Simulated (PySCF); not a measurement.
NMR shielding calculation of C2H13BN2Si2

C2H13BN2Si2, computed with GIAO WP04/pcSseg-1 NMR shielding, non-relativistic, IEF-PCM tetrahydrofuran (PySCF 2.14.0).

The geometry comes from this level: GFN2-xTB. Figures and captions count atoms from 1; the log counts them from 0 in places.

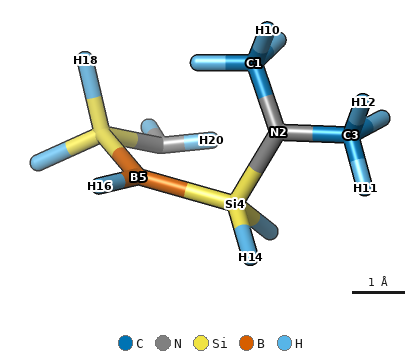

**Figure 1.** The structure (stick view, seen at a tilt; atoms are numbered from 1 in the order of the input). Bond lengths as drawn: B–H 1.17 Å, B–Si 1.96 Å, C–H 1.09 to 1.10 Å, C–N 1.44 Å, H–N 1.01 Å, H–Si 1.48 to 1.49 Å and N–Si 1.73 Å.

**Input file**
```
{"job": {"xc": "WP04", "basis": "pcSseg-1", "solvent": "tetrahydrofuran", "kind": "nmr", "pop": false}, "charge": 0, "multiplicity": 1}
C     -1.284645     1.201105    -0.008855
N     -1.538003    -0.194700     0.231223
C     -2.609530    -0.403551     1.167772
Si    -0.329227    -1.412774    -0.014505
B      0.948015    -0.699615    -1.323176
Si     2.509153     0.401980    -0.893973
N      2.866008     0.267345     0.793976
H     -0.940618     1.724806     0.894115
H     -0.524727     1.310701    -0.781620
H     -2.202438     1.693336    -0.348633
H     -2.807662    -1.467868     1.255233
H     -3.517929     0.098136     0.819635
H     -2.365663    -0.012622     2.164312
H     -1.134939    -2.599701    -0.379270
H      0.284670    -1.829754     1.278272
H      0.766752    -0.938194    -2.458550
H      3.794053     0.026957    -1.513686
H      2.318354     1.818643    -1.320135
H      3.653110     0.764293     1.177087
H      2.110120     0.262153     1.458782
```

The first line tells a small driver script what to run in PySCF; the rest is the geometry in Å.

Run on 1 CPU thread, shared host.

Launch command:
```bash
OMP_NUM_THREADS=1 python <driver script> task.json out
```

**Log**
```
coarse grid: 16696 points
cycle   1  E = -809.1548876963  dE =  3.374e-01  |g| = 8.944e-01  |ddm| = 3.977e+00
cycle   2  E = -808.7371712417  dE =  4.177e-01  |g| = 1.534e+00  |ddm| = 2.522e+00
cycle   3  E = -809.3190520710  dE = -5.819e-01  |g| = 1.991e-01  |ddm| = 1.943e+00
cycle   4  E = -809.3287709928  dE = -9.719e-03  |g| = 6.476e-02  |ddm| = 2.436e-01
cycle   5  E = -809.3298430094  dE = -1.072e-03  |g| = 2.068e-02  |ddm| = 7.897e-02
cycle   6  E = -809.3299299843  dE = -8.697e-05  |g| = 8.190e-03  |ddm| = 2.627e-02
cycle   7  E = -809.3299455130  dE = -1.553e-05  |g| = 1.935e-03  |ddm| = 8.778e-03
cycle   8  E = -809.3299462186  dE = -7.056e-07  |g| = 5.981e-04  |ddm| = 2.192e-03
final grid: 149296 points
cycle   9  E = -809.3765264316  dE = -4.805e-05  |g| = 9.586e-03  |ddm| = 3.184e-02
cycle  10  E = -809.3765061129  dE =  2.032e-05  |g| = 1.351e-02  |ddm| = 2.168e-02
cycle  11  E = -809.3765482013  dE = -4.209e-05  |g| = 1.554e-03  |ddm| = 1.304e-02
cycle  12  E = -809.3765487159  dE = -5.145e-07  |g| = 2.874e-04  |ddm| = 1.382e-03
cycle  13  E = -809.3765487307  dE = -1.483e-08  |g| = 9.731e-05  |ddm| = 2.500e-04
cycle  14  E = -809.3765487326  dE = -1.901e-09  |g| = 3.836e-05  |ddm| = 1.343e-04
cycle  15  E = -809.3765487329  dE = -3.124e-10  |g| = 8.375e-06  |ddm| = 4.123e-05
```

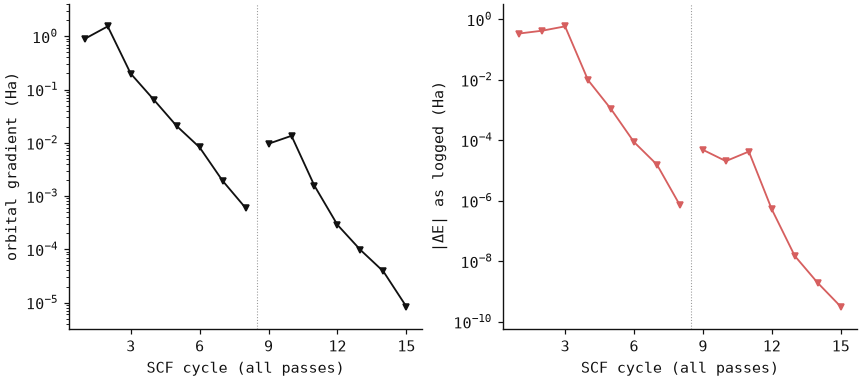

**Figure 2.** Convergence of the self-consistent field: orbital gradient and size of the energy change against the SCF cycle. The dotted line marks the change from a coarse to the final integration grid. The first 8 cycles use a coarse grid, the final grid takes over at cycle 9, and the field converges after 15 cycles in all.

```
converged SCF energy = -809.3765487329

GIAO shielding tensors (ppm)
atom      isotropic    diamagn.    paramagn.     s11        s22        s33       span
  0 C      127.544     250.543    -122.999    107.256    109.660    165.717     58.461
  1 N      250.166     331.633     -81.467    202.047    254.137    294.314     92.267
  2 C      132.012     243.430    -111.418    108.908    114.485    172.643     63.736
  3 Si     389.574     885.206    -495.632    340.993    376.330    451.399    110.405
  4 B      -31.212     206.045    -237.257   -163.138    -74.756    144.258    307.396
  5 Si     389.010     882.110    -493.100    334.897    367.572    464.561    129.664
  6 N      254.384     321.869     -67.485    214.063    250.642    298.446     84.383
  7 H       29.274      33.728      -4.455     25.617     27.500     34.704      9.087
  8 H       30.608      36.210      -5.602     25.942     29.928     35.955     10.013
  9 H       29.531      31.176      -1.645     25.784     27.282     35.528      9.744
 10 H       29.397      28.977       0.420     25.458     27.447     35.286      9.827
 11 H       29.595      27.794       1.801     25.554     27.237     35.995     10.441
 12 H       29.495      29.523      -0.029     25.332     27.747     35.405     10.073
 13 H       27.872      31.897      -4.025     24.467     26.236     32.914      8.447
 14 H       27.497      33.028      -5.530     24.218     26.776     31.499      7.281
 15 H       20.623      32.137     -11.515      5.901     26.686     29.281     23.380
 16 H       27.627      28.680      -1.053     23.752     26.388     32.739      8.987
 17 H       27.332      30.495      -3.163     24.241     25.730     32.024      7.784
 18 H       31.495      29.017       2.478     23.825     27.742     42.919     19.094
 19 H       31.425      36.321      -4.895     23.740     28.155     42.381     18.642
```

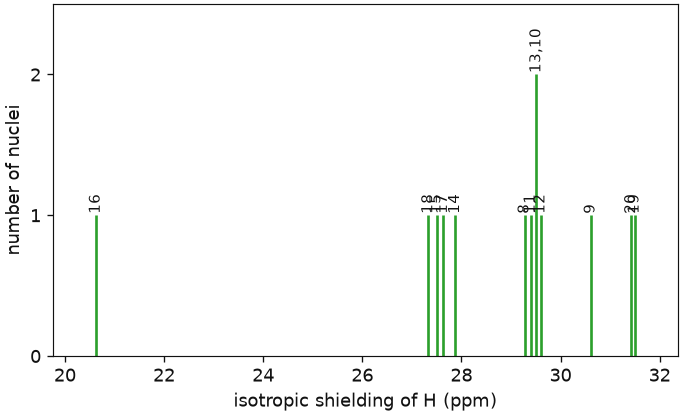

**Figure 3.** Isotropic shieldings of the hydrogen nuclei in this fixed geometry, labelled by atom number; shielding grows to the right, so chemical shift grows to the left. The least shielded is H16 (20.6 ppm), the most shielded H19 (31.5 ppm).

**Key numbers**

| quantity | value |
| --- | --- |
| outcome | converged |
| total energy | −809.376549 hartree |
| HOMO | −7.23 eV |
| LUMO | −4.56 eV |
| dipole moment | 1.71 D |
| isotropic shielding, C | 127.5 to 132.0 ppm |
| isotropic shielding, N | 250.2 to 254.4 ppm |
| isotropic shielding, Si | 389.0 to 389.6 ppm |
| isotropic shielding, B | −31.2 ppm |
| isotropic shielding, H | 20.6 to 31.5 ppm |
| wall time | 22 s |
| peak memory | 1.1 GiB |

Hardware used: one thread of Intel Xeon 6975P-C. The machine was shared with other jobs.
